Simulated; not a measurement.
C$_{3}$H$_{10}$AlN (SMILES C[CH](C)[AlH][NH2])

Input file:

```
crystal:
  periodic: [false, false, false]
  atoms:
    - {symbol: C, position_ang: [-0.969422, -0.722597, 0.934379]}
    - {symbol: C, position_ang: [0.303327, 0.081682, 0.679874]}
    - {symbol: C, position_ang: [1.541532, -0.817008, 0.716175]}
    - {symbol: Al, position_ang: [0.234976, 1.143824, -0.975917]}
    - {symbol: N, position_ang: [-1.241235, 1.148635, -1.953537]}
    - {symbol: H, position_ang: [-1.139713, -1.463597, 0.146209]}
    - {symbol: H, position_ang: [-0.914125, -1.273840, 1.881368]}
    - {symbol: H, position_ang: [-1.858729, -0.087358, 0.980414]}
    - {symbol: H, position_ang: [0.408700, 0.813358, 1.495461]}
    - {symbol: H, position_ang: [1.502876, -1.586850, -0.062266]}
    - {symbol: H, position_ang: [2.468234, -0.254287, 0.569920]}
    - {symbol: H, position_ang: [1.626558, -1.342650, 1.675221]}
    - {symbol: H, position_ang: [1.456800, 2.009644, -1.509493]}
    - {symbol: H, position_ang: [-1.358254, 1.659288, -2.813706]}
    - {symbol: H, position_ang: [-2.083226, 0.641057, -1.734504]}
basis:
  gaussian: {orbitals: def2-TZVPP}
hamiltonian: {xc: pbe0, dispersion: d4}
output: {orbitals: {seedname: orbitals}}
```

Launched as:

```sh
dft run in.yaml --threads 2 --pin off --events-out ev --progress --plain --max-ram 32768MiB --backend cuda --devices 0, --max-vram 18GiB
```

Geometry: PBE0-D4/def2-TZVP.

Computed with RKS PBE0-D4/def2-TZVPP.

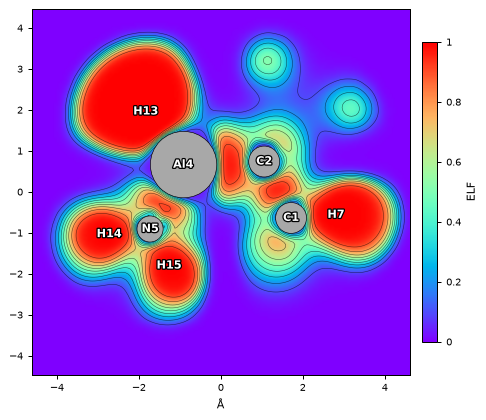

Figure 1. Electron localisation function on the plane of atoms H14, N5 and H15. Grey discs cover the atomic cores.

Describe what can be read from this map.

Answer.
- The plane passes through C, Al, N and H nuclei.
- C–C (1.53 Å): the ELF peaks at about 0.95 between the atoms; a covalent bond.
- Al–N (1.77 Å): the ELF peaks at about 0.90 in the valence shell of N, 0.6 Å from its nucleus, and is about 0.60 at the midpoint.
- C–Al (1.97 Å): the ELF peaks at about 0.95 between the atoms; a shared but strongly polarised pair.
- N–H (1.01 Å): the ELF climbs to about 1 towards the hydrogen, as it does in any bond to H; an ordinary covalent bond to hydrogen.
- C–H (1.10 Å): the ELF climbs to about 1 towards the hydrogen (a covalent bond by its length).

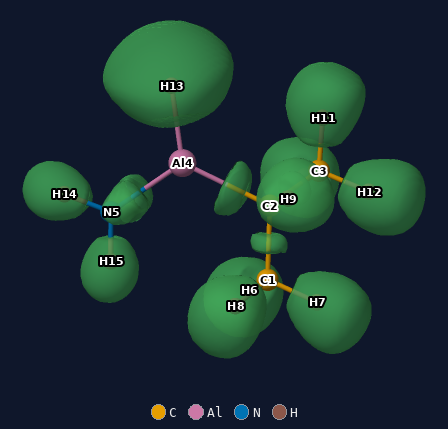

Figure 2. Isosurface of the ELF at 0.85 (green), seen at a tilt. Core shells and regions of very low density are left out.

Where are the electrons localised?

Answer. The ELF exceeds this value in one region between bonded Al–C atoms (shared pairs), two regions between bonded C–C atoms (shared pairs), ten regions around hydrogen nuclei and one lobe of the valence shell of N pointing towards Al.

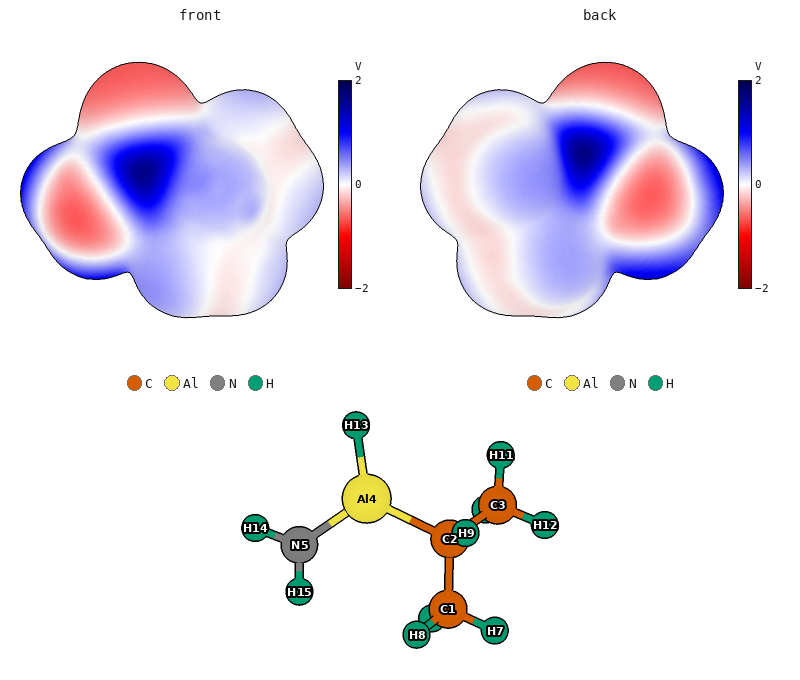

Figure 3. The electrostatic potential painted on the density surface at 0.001 e/bohr³, seen from the front and from behind; red is negative and blue positive. The bare structure is drawn below in the same view.

Where is the surface potential most negative and most positive?

Answer. The most negative region (about −0.6 V) lies over N5 and H13, the most positive (about +1.6 V) over Al4.

Time and hardware: the PBE0-D4/def2-TZVPP single point behind this (15 atoms in its input) took 7 s of wall time on one NVIDIA H100 GPU, with 2 threads of AMD EPYC 7R13. The host and GPU were shared, and the program was a development build.
